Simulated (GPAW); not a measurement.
# Eigenchannels: In chain with one Li atom in line

The transmission of an In chain with one Li atom in line is taken apart here into eigenchannels, independent ways through the junction (PBE in GPAW, DZP basis). They are numbered by size at each energy, so that one number can stand for different waves at different energies. Spin–orbit coupling is left out. Both spins are treated alike.

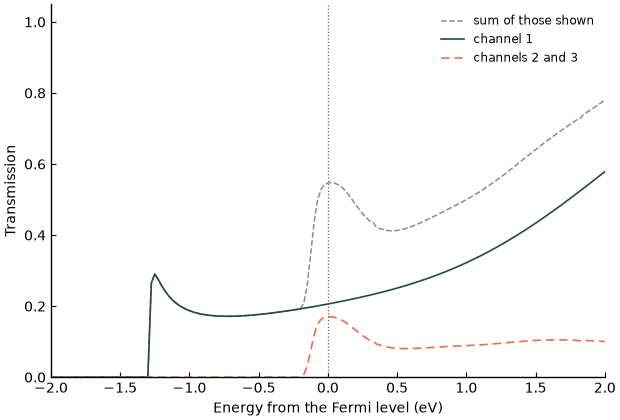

At the Fermi level channel 1, channel 2 and channel 3 pass 0.21, 0.17 and 0.17 of an electron wave for each spin. The leads are straight, evenly spaced chains, which a free chain of such atoms needn't be.

Unless a measurement is named, the values are calculated.

Measured cost: 78 s on 1 thread of Arm Neoverse V1, shared host (GPAW, transmission, PBE, LCAO, LiIn12, 13 atoms, k-mesh 1×1×2, basis dzp, transverse mesh 1×1).
